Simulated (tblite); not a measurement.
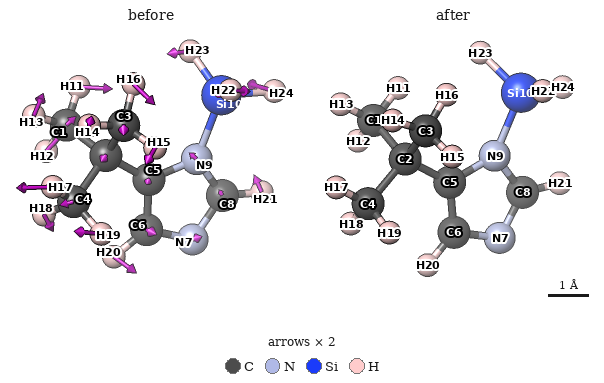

The structure of C7H14N2Si before (left) and after (right) a relaxation, at one scale. The purple arrows give the displacements, 2 times their true length.

Style: ball-and-stick. Shown at a tilt.

Theory: GFN2-xTB geometry optimisation, gas phase in tblite 0.8.0. 

Summarise the run.

The energy falls by 20.0 kcal/mol in 118 geometry steps. The largest move after the best rigid fit is that of H24, 0.63 Å. Largest moves by element: H 0.63 Å, C 0.20 Å, Si 0.17 Å, N 0.16 Å. Near-neighbour distances that change, for instance: N7–C8 1.351 → 1.291 Å, C1–H13 1.146 → 1.088 Å, C1–C2 1.483 → 1.535 Å, C2–C5 1.464 → 1.503 Å. Bond angles that change, for instance: C5–N9–Si10 126.1° → 134.8°, H11–C1–H12 114.9° → 108.3°, C1–C2–C5 116.3° → 109.7°. Among other motions, torsion angles change about C2–C4 by about 20°.

Timing: the GFN2-xTB geometry optimisation behind this (24 atoms in its input) needed 2.1 s on one thread of Arm Neoverse N1, with a peak memory of 0.18 GiB. The host was shared, so the time is rough.
